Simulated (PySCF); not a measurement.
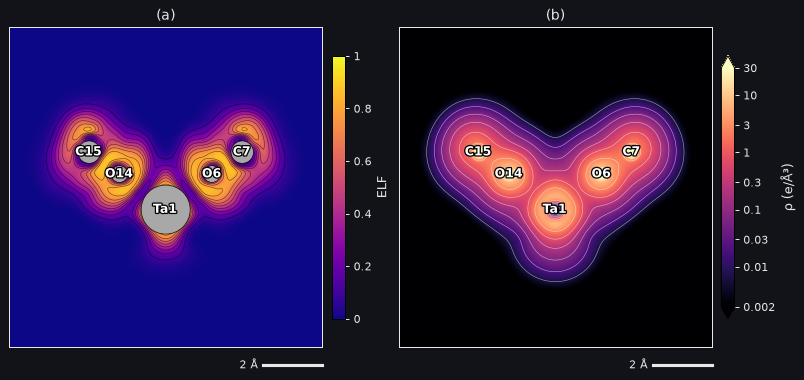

The picture shows: C$_{4}$H$_{8}$O$_{4}$Ta (charge +3). (a) electron localisation function; (b) electron density on the plane of atoms O6, Ta1 and O14. Grey discs cover the atomic cores in the ELF map.

Core potentials replace the inner electrons of Ta.

These are results of RKS B3LYP, Ta def2-SVP with ECP60, O def2-SVP, C def2-SVP, H def2-SVP; non-relativistic Hamiltonian with scalar-relativistic core potentials where named; density fitting (PySCF), not measurements.

| atom | x (Å) | y (Å) | z (Å) |
| --- | --- | --- | --- |
| Ta | 0.0000 | 0.0000 | 0.0000 |
| O | 1.1954 | 1.0964 | 1.1034 |
| C | 1.9333 | 1.7699 | 1.8729 |
| H | 1.9992 | 1.4969 | 2.9415 |
| H | 2.5031 | 2.6206 | 1.4570 |
| O | -1.1954 | -1.0964 | 1.1034 |
| C | -1.9333 | -1.7699 | 1.8729 |
| H | -1.9992 | -1.4969 | 2.9415 |
| H | -2.5031 | -2.6206 | 1.4570 |
| O | 1.1954 | -1.0964 | -1.1034 |
| C | 1.9333 | -1.7699 | -1.8729 |
| H | 2.5031 | -2.6206 | -1.4570 |
| H | 1.9992 | -1.4969 | -2.9415 |
| O | -1.1954 | 1.0964 | -1.1034 |
| C | -1.9333 | 1.7699 | -1.8729 |
| H | -2.5031 | 2.6206 | -1.4570 |
| H | -1.9992 | 1.4969 | -2.9415 |

Interpret the plot.

Atoms in the plane: Ta, O and C.
C–O (1.26 Å): ρ at the midpoint is about 2.9 e/Å³; the ELF peaks at about 0.90 between the atoms: a short, strongly polar bond.
Ta–O (1.96 Å): ρ is about 0.75 e/Å³ halfway; the ELF peaks at about 0.85 in the valence shell of O, 0.6 Å from its nucleus, and drops to about 0.15 between the two atoms.

Timing: the PySCF run behind this (17 atoms in its input) needed 30 s (wall time) on 4 threads of Intel Xeon 6975P-C (Granite Rapids). The host was shared with other jobs.
